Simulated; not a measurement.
**Nudged elastic band, with input and output: WH$_{2}$BrClOF$_{4}$**

The run: nudged elastic band of WH$_{2}$BrClOF$_{4}$. Method and program: RKS PBE/def2-SVP.

It belongs to a series of runs on one base structure; here: band between the two ends.

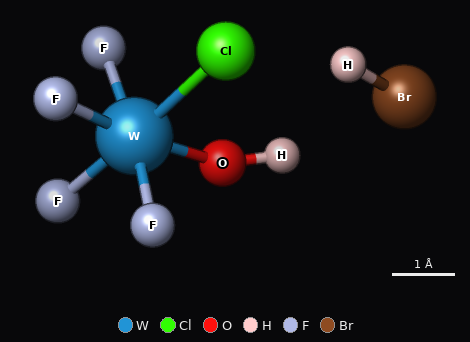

*The structure as given in the input (ball-and-stick view, seen at an oblique angle). Sticks mark near contacts.*

Bond lengths as drawn: Br–H 1.46 Å, Cl–W 2.38 Å, F–W 1.87 Å, H–O 1.00 Å and O–W 1.84 Å.

### Results in brief

```tsv
quantity	value
outcome	converged
highest image above the start	0.954 eV
highest image above the end	0.909 eV
hardware	4 threads of Arm Neoverse V2, 24 GiB of memory available, shared host
wall time	5.5 min (CPU time 21 min)
peak memory	0.29 GiB
```

### Remarks

Whether the highest image is a saddle point, and of what order, was not checked.

### The input
```yaml
crystal:
  periodic: [false, false, false]
  atoms:
    - { symbol: W, position_ang: [-0.267196, -0.150572, -0.214123] }
    - { symbol: Cl, position_ang: [-0.261359, 0.524019, 2.065002] }
    - { symbol: O, position_ang: [1.532688, 0.224552, -0.241303] }
    - { symbol: H, position_ang: [2.336517, 0.553611, 0.252723] }
    - { symbol: F, position_ang: [-0.725964, 1.573695, -0.78145] }
    - { symbol: F, position_ang: [-2.093196, -0.449184, 0.079018] }
    - { symbol: F, position_ang: [0.018171, -1.939979, 0.25616] }
    - { symbol: F, position_ang: [-0.376563, -0.700136, -1.995575] }
    - { symbol: Br, position_ang: [3.278457, 1.347127, 2.130929] }
    - { symbol: H, position_ang: [1.871846, 1.134165, 2.475119] }
basis:
  gaussian: { orbitals: def2-SVP }
hamiltonian:
  xc: pbe
neb:
  order_check: false
  images: 5
  f_tol: 0.05
  max_iterations: 60
  final_atoms:
    - { symbol: W, position_ang: [-0.27982952, -0.13514127, -0.21307759] }
    - { symbol: Cl, position_ang: [3.26120481, 1.21833193, 1.97746057] }
    - { symbol: O, position_ang: [1.51745579, 0.22677692, -0.23409419] }
    - { symbol: H, position_ang: [2.32328166, 0.53616837, 0.27962384] }
    - { symbol: F, position_ang: [-0.73095597, 1.57873635, -0.81918915] }
    - { symbol: F, position_ang: [-2.10138779, -0.40823097, 0.13192711] }
    - { symbol: F, position_ang: [-0.00511417, -1.92282699, 0.27492898] }
    - { symbol: F, position_ang: [-0.41763907, -0.71568201, -1.98477384] }
    - { symbol: Br, position_ang: [-0.25427027, 0.62848848, 2.21871897] }
    - { symbol: H, position_ang: [2.00065552, 1.1106772, 2.3949753] }
  initial_path:
    images:
      - { positions_ang: [[-0.267196, -0.150572, -0.214123], [-0.261359, 0.524019, 2.065002], [1.532688, 0.224552, -0.241303], [2.336517, 0.553611, 0.252723], [-0.725964, 1.573695, -0.78145], [-2.093196, -0.449184, 0.079018], [0.018171, -1.939979, 0.25616], [-0.376563, -0.700136, -1.995575], [3.278457, 1.347127, 2.130929], [1.871846, 1.134165, 2.475119]] }
      - { positions_ang: [[-0.1765923, -0.11566024, -0.1356798], [-0.16139081, 0.38865885, 2.29536706], [1.66935348, 0.16160567, -0.16344253], [2.33100894, 0.06885755, 0.17645977], [-0.50886109, 1.64886914, -0.55039951], [-2.00997861, -0.34065708, 0.06894293], [0.04007582, -1.92361629, 0.21434391], [-0.25714006, -0.51889564, -1.9388312], [2.79092321, 1.58044739, 1.68065072], [1.59600241, 1.16768865, 2.37908865]] }
      - { positions_ang: [[-0.0859886, -0.08074849, -0.0572366], [-0.06142261, 0.25329869, 2.52573211], [1.80601896, 0.09865934, -0.08558206], [2.32550089, -0.4158959, 0.10019655], [-0.29175818, 1.72404328, -0.31934902], [-1.92676121, -0.23213015, 0.05886785], [0.06198064, -1.90725359, 0.17252783], [-0.13771712, -0.33765528, -1.88208739], [2.30338942, 1.81376778, 1.23037244], [1.32015882, 1.20121231, 2.2830583]] }
      - { positions_ang: [[0.00461509, -0.04583673, 0.02120661], [0.03854558, 0.11793854, 2.75609717], [1.94268444, 0.03571301, -0.0077216], [2.31999283, -0.90064934, 0.02393332], [-0.07465527, 1.79921743, -0.08829853], [-1.84354382, -0.12360323, 0.04879278], [0.08388546, -1.89089088, 0.13071174], [-0.01829418, -0.15641492, -1.82534359], [1.81585564, 2.04708817, 0.78009415], [1.04431522, 1.23473596, 2.18702794]] }
      - { positions_ang: [[-0.09019978, -0.07560491, -0.05688813], [1.11276532, 0.48473634, 2.49655164], [1.80094156, 0.09940098, -0.08317913], [2.32108911, -0.42171011, 0.10916349], [-0.29342217, 1.72572373, -0.33192874], [-1.92949181, -0.21847915, 0.07650422], [0.05421892, -1.90153625, 0.17878415], [-0.15140914, -0.34283728, -1.87848701], [1.12581367, 1.57422161, 1.25963576], [1.36309532, 1.19338304, 2.25634373]] }
      - { positions_ang: [[-0.18501465, -0.10537309, -0.13498286], [2.18698507, 0.85153413, 2.2370061], [1.65919868, 0.16308895, -0.15863666], [2.32218539, 0.05722913, 0.19439366], [-0.51218907, 1.65223004, -0.57555894], [-2.0154398, -0.31335506, 0.10421567], [0.02455238, -1.91218162, 0.22685657], [-0.28452411, -0.52925965, -1.93163042], [0.4357717, 1.10135505, 1.73917737], [1.68187542, 1.15203012, 2.32565951]] }
      - { positions_ang: [[-0.27982952, -0.13514127, -0.21307759], [3.26120481, 1.21833193, 1.97746057], [1.51745579, 0.22677692, -0.23409419], [2.32328166, 0.53616837, 0.27962384], [-0.73095597, 1.57873635, -0.81918915], [-2.10138779, -0.40823097, 0.13192711], [-0.00511417, -1.92282699, 0.27492898], [-0.41763907, -0.71568201, -1.98477384], [-0.25427027, 0.62848848, 2.21871897], [2.00065552, 1.1106772, 2.3949753]] }
```

Run as:
```bash
dft run input.yaml --threads 4 --pin off --max-ram 5120MiB --backend cpu --events-out ev --progress --plain --runs-dir out
```

### Output
```
Engine: dft, aarch64-unknown-linux-gnu
Functional definition: PBE
  parameter kappa = 0.804
  parameter beta = 0.06672455060314922
  exchange = pbe_x(kappa = kappa, mu = beta*pi^2/3)
  correlation = pbe_c(beta = beta)
1698 factors; their error is unknown
mean field evaluation 1: about -97285.4276 eV, gradient 9.3e1 eV
mean field evaluation 2: about -97044.0389 eV, gradient 3.2e2 eV
mean field evaluation 4: about -97298.1320 eV, gradient 3.9e1 eV
mean field evaluation 8: about -97300.8401 eV, gradient 1.3e0 eV
mean field evaluation 16: about -97300.7103 eV, gradient 2.7e-2 eV
mean field -97300.71030973 eV, -3575.7351510925 hartree, gradient 7.4e-5 eV, S^2 0.000000; 0 other end points of the search recorded, 0 dependent functions left out
the calculation of the forces begins
reference -97300.71038035 eV, -3575.7351536877 hartree; 56, 56 occupied and 106, 106 virtual orbitals, 1698 factors
1698 factors; their error is unknown
mean field evaluation 32: about -97300.7894 eV, gradient 1.6e0 eV
mean field -97300.66541210 eV, -3575.7335011348 hartree, gradient 2.0e-5 eV, S^2 0.000000; 0 other end points of the search recorded, 0 dependent functions left out
[... from here on the field's lines of each further geometry are left out, up to the last ...]
NEB iter   1: max|band force component| = 1.901e2 eV/Å  barrier→ = 53.5776 eV  barrier← = 53.5327 eV  Δτ_max = 0.1981 Å  (739 SCF iters)
NEB iter   2: max|band force component| = 5.859e1 eV/Å  barrier→ = 25.5168 eV  barrier← = 25.4719 eV  Δτ_max = 0.2000 Å  (255 SCF iters)
NEB iter   3: max|band force component| = 3.768e1 eV/Å  barrier→ = 12.7036 eV  barrier← = 12.6587 eV  Δτ_max = 0.1992 Å  (223 SCF iters)
NEB iter   4: max|band force component| = 1.925e1 eV/Å  barrier→ = 6.0626 eV  barrier← = 6.0177 eV  Δτ_max = 0.1993 Å  (214 SCF iters)
NEB iter   5: max|band force component| = 9.067e0 eV/Å  barrier→ = 3.1893 eV  barrier← = 3.1444 eV  Δτ_max = 0.1966 Å  (207 SCF iters)
NEB iter   6: max|band force component| = 3.846e0 eV/Å  barrier→ = 2.0219 eV  barrier← = 1.9770 eV  Δτ_max = 0.2000 Å  (200 SCF iters)
NEB iter   7: max|band force component| = 1.486e0 eV/Å  barrier→ = 1.3568 eV  barrier← = 1.3119 eV  Δτ_max = 0.2000 Å  (194 SCF iters)
NEB iter   8: max|band force component| = 1.292e0 eV/Å  barrier→ = 1.2442 eV  barrier← = 1.1993 eV  Δτ_max = 0.1037 Å  (189 SCF iters)
NEB iter   9: max|band force component| = 7.743e-1 eV/Å  barrier→ = 1.1767 eV  barrier← = 1.1318 eV  Δτ_max = 0.2000 Å  (183 SCF iters)
NEB iter  10: max|band force component| = 6.272e-1 eV/Å  barrier→ = 1.0983 eV  barrier← = 1.0534 eV  Δτ_max = 0.2000 Å  (184 SCF iters)
NEB iter  11: max|band force component| = 1.458e0 eV/Å  barrier→ = 1.0485 eV  barrier← = 1.0036 eV  Δτ_max = 0.1001 Å  (185 SCF iters)
NEB iter  12: max|band force component| = 4.829e-1 eV/Å  barrier→ = 1.0214 eV  barrier← = 0.9765 eV  CI = image 3  Δτ_max = 0.1966 Å  (178 SCF iters)
NEB iter  13: max|band force component| = 4.599e-1 eV/Å  barrier→ = 0.9877 eV  barrier← = 0.9428 eV  CI = image 3  Δτ_max = 0.2000 Å  (179 SCF iters)
NEB iter  14: max|band force component| = 1.657e0 eV/Å  barrier→ = 0.9738 eV  barrier← = 0.9289 eV  CI = image 3  Δτ_max = 0.1013 Å  (177 SCF iters)
NEB iter  15: max|band force component| = 4.740e-1 eV/Å  barrier→ = 0.9637 eV  barrier← = 0.9188 eV  CI = image 3  Δτ_max = 0.0921 Å  (170 SCF iters)
NEB iter  16: max|band force component| = 1.681e-1 eV/Å  barrier→ = 0.9588 eV  barrier← = 0.9139 eV  CI = image 3  Δτ_max = 0.1505 Å  (167 SCF iters)
NEB iter  17: max|band force component| = 2.868e-1 eV/Å  barrier→ = 0.9566 eV  barrier← = 0.9117 eV  CI = image 3  Δτ_max = 0.0763 Å  (170 SCF iters)
NEB iter  18: max|band force component| = 5.132e-2 eV/Å  barrier→ = 0.9550 eV  barrier← = 0.9101 eV  CI = image 3  Δτ_max = 0.0460 Å  (165 SCF iters)
NEB iter  19: max|band force component| = 9.903e-2 eV/Å  barrier→ = 0.9543 eV  barrier← = 0.9094 eV  CI = image 3  Δτ_max = 0.0230 Å  (162 SCF iters)
NEB iter  20: max|band force component| = 6.984e-2 eV/Å  barrier→ = 0.9538 eV  barrier← = 0.9089 eV  CI = image 3  Δτ_max = 0.0230 Å  (164 SCF iters)
NEB iter  21: max|band force component| = 3.500e-2 eV/Å  barrier→ = 0.9537 eV  barrier← = 0.9088 eV  CI = image 3  Δτ_max = 0.0230 Å  (311 SCF iters)
NEB iter  22: max|band force component| = 5.519e-2 eV/Å  barrier→ = 0.9540 eV  barrier← = 0.9091 eV  CI = image 3  Δτ_max = 0.0296 Å  (32 SCF iters)
the calculation of the forces begins
reference -97300.58971290 eV, -3575.7307192406 hartree; 56, 56 occupied and 106, 106 virtual orbitals, 1698 factors
1698 factors; their error is unknown
mean field evaluation 1280: about -97299.8660 eV, gradient 2.9e0 eV
mean field -97299.75594406 eV, -3575.7000788007 hartree, gradient 1.4e-5 eV, S^2 0.000000; 1 other end points of the search recorded, 0 dependent functions left out
the calculation of the forces begins
reference -97299.75601208 eV, -3575.7000813006 hartree; 56, 56 occupied and 106, 106 virtual orbitals, 1698 factors
NEB iter  23: max|band force component| = 4.206e-2 eV/Å  barrier→ = 0.9544 eV  barrier← = 0.9095 eV  CI = image 3  Δτ_max = 0.0000 Å  (350 SCF iters)
```

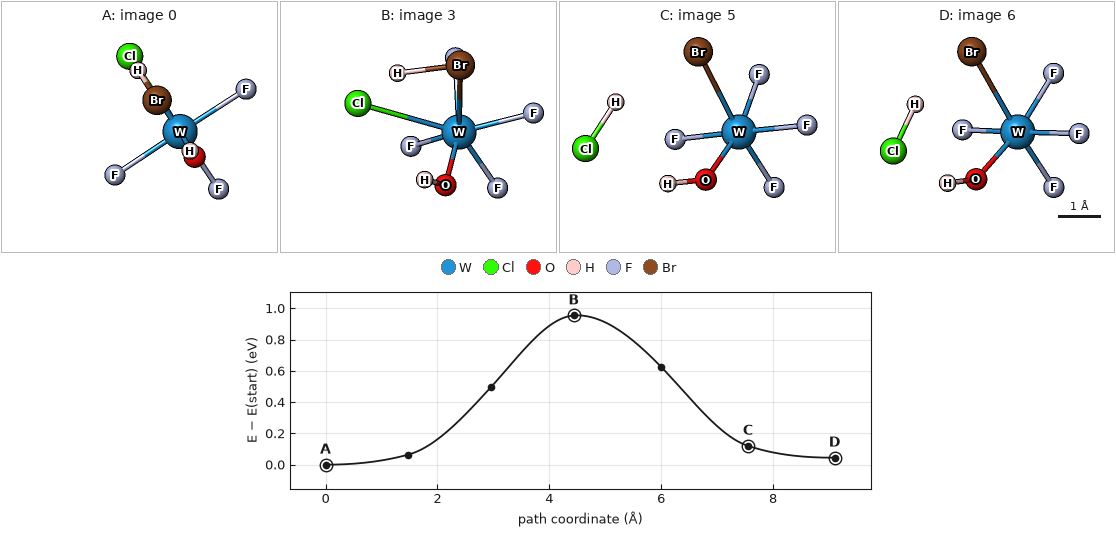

*Images of the last band (counted from 0; ball-and-stick, seen at a tilt) above the energy along the path; the line is a cubic interpolation that uses the forces.*

The highest image is number 3, 0.954 eV above the start and 0.909 eV above the end (the climbing image); the end lies 0.045 eV above the start. The path is 9.11 Å long. The band converged in 23 iterations.

```
Total energy: -97299.75601208 eV, -3575.7000813006 hartree
Atom 0 at     0.088585    -0.002075    -0.152852 Å, force    -0.007349     0.005614     0.047031 eV/Å
Atom 1 at     0.643408    -0.664739     2.337619 Å, force    -0.007469    -0.009682    -0.012807 eV/Å
Atom 2 at     1.927298    -0.269382    -0.232936 Å, force     0.039118     0.001073     0.014600 eV/Å
Atom 3 at     2.582418    -0.066372     0.467160 Å, force    -0.017578    -0.002888    -0.014134 eV/Å
Atom 4 at    -0.078597     1.557636    -1.171252 Å, force     0.003615     0.024749    -0.004482 eV/Å
Atom 5 at    -1.396565     0.690495     0.736965 Å, force    -0.018723    -0.009983     0.001810 eV/Å
Atom 6 at    -0.736170    -1.656390     0.135067 Å, force     0.002722    -0.016040     0.003007 eV/Å
Atom 7 at     0.000959    -0.707257    -1.885587 Å, force    -0.002152     0.000433    -0.009878 eV/Å
Atom 8 at     1.233039     2.288271     1.452149 Å, force     0.017889    -0.016396    -0.008945 eV/Å
Atom 9 at     1.049027     0.947111     2.340166 Å, force    -0.010072     0.023121    -0.016203 eV/Å
Dipole moment:     0.512117     0.035292     0.172970 e Å
this run last wrote the band of iteration 23 to [file]; this run last wrote the band within `neb.f_tol` of iteration 21 to [file]
```

### The last band as extended XYZ (Å, eV, eV/Å)
```
10
Properties=species:S:1:pos:R:3:forces:R:3 image=0 energy=-97300.71031
W    -0.2672   -0.1506   -0.2141    0.0102   0.0062   0.0112
Cl   -0.2614    0.5240    2.0650   -0.0044  -0.0028  -0.0084
O     1.5327    0.2246   -0.2413   -0.0142  -0.0059  -0.0104
H     2.3365    0.5536    0.2527    0.0022   0.0020   0.0037
F    -0.7260    1.5737   -0.7814    0.0007   0.0012  -0.0008
F    -2.0932   -0.4492    0.0790    0.0026   0.0002   0.0004
F     0.0182   -1.9400    0.2562    0.0022  -0.0004   0.0007
F    -0.3766   -0.7001   -1.9956    0.0014   0.0013   0.0042
Br    3.2785    1.3471    2.1309   -0.0010  -0.0011  -0.0003
H     1.8718    1.1342    2.4751    0.0003  -0.0007  -0.0003
10
Properties=species:S:1:pos:R:3:forces:R:3 image=1 energy=-97300.64576
W    -0.1938   -0.2661   -0.1459   -0.0130   0.0015  -0.0118
Cl   -0.1056   -0.0204    2.2092   -0.0360   0.0345   0.0034
O     1.6528   -0.2046   -0.1469   -0.0108   0.0060   0.0110
H     2.3842    0.3410    0.2516   -0.0098   0.0261   0.0014
F    -0.2234    1.5875   -0.4355   -0.0199   0.0003   0.0179
F    -2.0450   -0.1047    0.0899   -0.0240  -0.0380  -0.0346
F    -0.3079   -2.1213    0.0331    0.0306  -0.0098   0.0062
F    -0.3796   -0.5271   -1.9866   -0.0043   0.0027   0.0002
Br    2.8720    2.0240    1.8138    0.0707  -0.0260   0.0048
H     1.6597    1.4091    2.3439    0.0166   0.0028   0.0016
10
Properties=species:S:1:pos:R:3:forces:R:3 image=2 energy=-97300.21310
W    -0.0693   -0.2495   -0.1382   -0.0582  -0.0639  -0.0171
Cl    0.3055   -0.4616    2.2264   -0.1143   0.0303  -0.0237
O     1.7814   -0.3701   -0.2097   -0.0332  -0.0151   0.0217
H     2.4883    0.0776    0.3093   -0.0334   0.0494  -0.0334
F     0.0571    1.5339   -0.6983    0.0387  -0.0260   0.1318
F    -1.7274    0.3622    0.4589   -0.1069  -0.1211  -0.0986
F    -0.6694   -2.0129   -0.0001    0.0385  -0.1169  -0.0593
F    -0.2698   -0.6466   -1.9541   -0.0575   0.0126  -0.0223
Br    2.0936    2.4842    1.7139    0.2671   0.1036   0.0970
H     1.3233    1.4001    2.3185    0.0592   0.1471   0.0040
10
Properties=species:S:1:pos:R:3:forces:R:3 image=3 energy=-97299.75594
W     0.0886   -0.0021   -0.1529   -0.0073   0.0056   0.0470
Cl    0.6434   -0.6647    2.3376   -0.0075  -0.0097  -0.0128
O     1.9273   -0.2694   -0.2329    0.0391   0.0011   0.0146
H     2.5824   -0.0664    0.4672   -0.0176  -0.0029  -0.0141
F    -0.0786    1.5576   -1.1713    0.0036   0.0247  -0.0045
F    -1.3966    0.6905    0.7370   -0.0187  -0.0100   0.0018
F    -0.7362   -1.6564    0.1351    0.0027  -0.0160   0.0030
F     0.0010   -0.7073   -1.8856   -0.0022   0.0004  -0.0099
Br    1.2330    2.2883    1.4521    0.0179  -0.0164  -0.0089
H     1.0490    0.9471    2.3402   -0.0101   0.0231  -0.0162
10
Properties=species:S:1:pos:R:3:forces:R:3 image=4 energy=-97300.08323
W    -0.0289    0.1674   -0.3254   -0.0353   0.1036  -0.0736
Cl    1.8246   -0.5989    2.8243    0.2087   0.0291   0.1134
O     1.8226    0.0740   -0.3291   -0.0376   0.0084   0.0200
H     2.4472    0.1458    0.4297   -0.0289  -0.0805   0.0521
F    -0.5217    1.5490   -1.4817   -0.0010   0.0401  -0.1121
F    -1.6848    0.3333    0.5154   -0.0820   0.0191  -0.1134
F    -0.1426   -1.5354    0.4408    0.0523   0.0987   0.0881
F    -0.1290   -0.7647   -1.9451   -0.0423  -0.0003  -0.0269
Br    0.4699    2.1617    1.2803   -0.1031  -0.0962  -0.0447
H     1.2561    0.5852    2.6174    0.0692  -0.1220   0.0971
10
Properties=species:S:1:pos:R:3:forces:R:3 image=5 energy=-97300.58965
W    -0.2097    0.0843   -0.2904   -0.0088   0.0056  -0.0065
Cl    2.9533    0.1287    2.3779    0.0494   0.0462  -0.0227
O     1.5983    0.4507   -0.3228   -0.0133  -0.0113   0.0189
H     2.3516    0.4199    0.3333    0.0039  -0.0210   0.0102
F    -0.7262    1.5617   -1.3095    0.0342   0.0248  -0.0082
F    -1.9966   -0.2920    0.1268   -0.0362   0.0023  -0.0594
F     0.1680   -1.5097    0.6245   -0.0188   0.0100   0.0254
F    -0.2691   -0.8877   -1.8871   -0.0106  -0.0109   0.0068
Br   -0.3108    1.4919    1.8227   -0.0337  -0.0511   0.0331
H     1.7544    0.6695    2.5511    0.0339   0.0055   0.0025
10
Properties=species:S:1:pos:R:3:forces:R:3 image=6 energy=-97300.66541
W    -0.2798   -0.1351   -0.2131   -0.0046  -0.0041   0.0144
Cl    3.2612    1.2183    1.9775   -0.0070   0.0022   0.0036
O     1.5175    0.2268   -0.2341    0.0231   0.0083   0.0017
H     2.3233    0.5362    0.2796   -0.0209  -0.0066  -0.0082
F    -0.7310    1.5787   -0.8192    0.0045  -0.0173   0.0106
F    -2.1014   -0.4082    0.1319    0.0087   0.0036  -0.0054
F    -0.0051   -1.9228    0.2749   -0.0060   0.0177  -0.0081
F    -0.4176   -0.7157   -1.9848   -0.0002  -0.0002   0.0078
Br   -0.2543    0.6285    2.2187   -0.0039  -0.0011  -0.0089
H     2.0007    1.1107    2.3950    0.0064  -0.0024  -0.0076
```
